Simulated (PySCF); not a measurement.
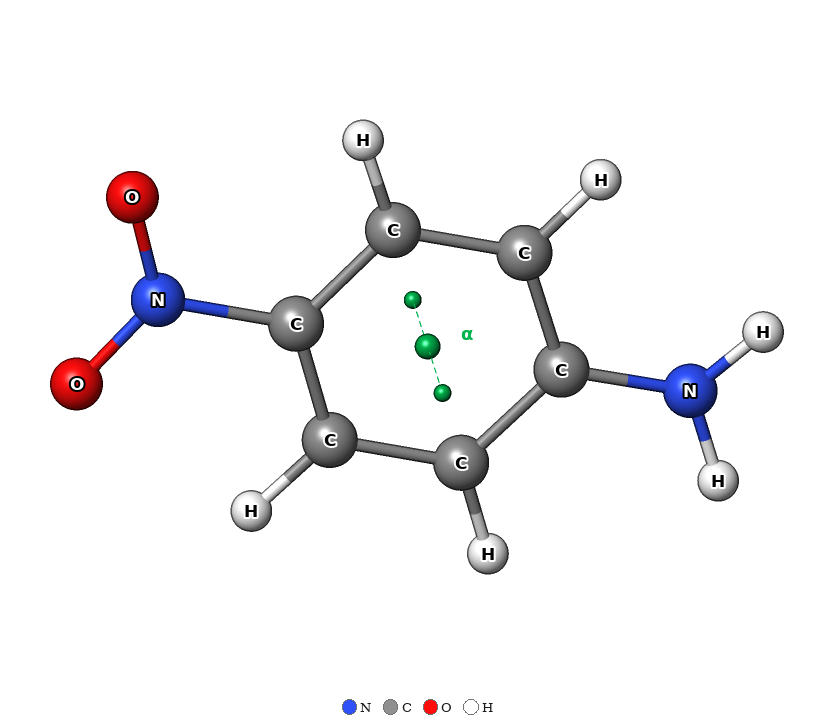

The small points mark where nucleus-independent chemical shifts (NICS) were computed: at the centre of each lettered ring and 1 Å above and below it. The geometry was computed by an optimisation with PBE0-D3(BJ)/def2-SVP. No frequency run is at hand to confirm it as a minimum. Method: GIAO PBE0/pcSseg-1 NMR shielding, non-relativistic, IEF-PCM chloroform (PySCF 2.14.0).

Give NICS(0), NICS(1) and the out-of-plane component NICS(1)zz for each ring (means of the two sides).

```tsv
ring	members	NICS(0)	NICS(1)	NICS(1)zz
α	C6	−7.7	−9.3	−20.6
```

Values in ppm.

Question: What do the values say about the ring currents?

Answer: Ring α: diatropic, as in an aromatic ring. NICS is one index among several.

Timing: the PBE0/pcSseg-1 NMR shielding run behind this (16 atoms in its input) took 34 s on one thread of Arm Neoverse V1, with a peak memory of 1.2 GiB. The host was shared with other jobs.
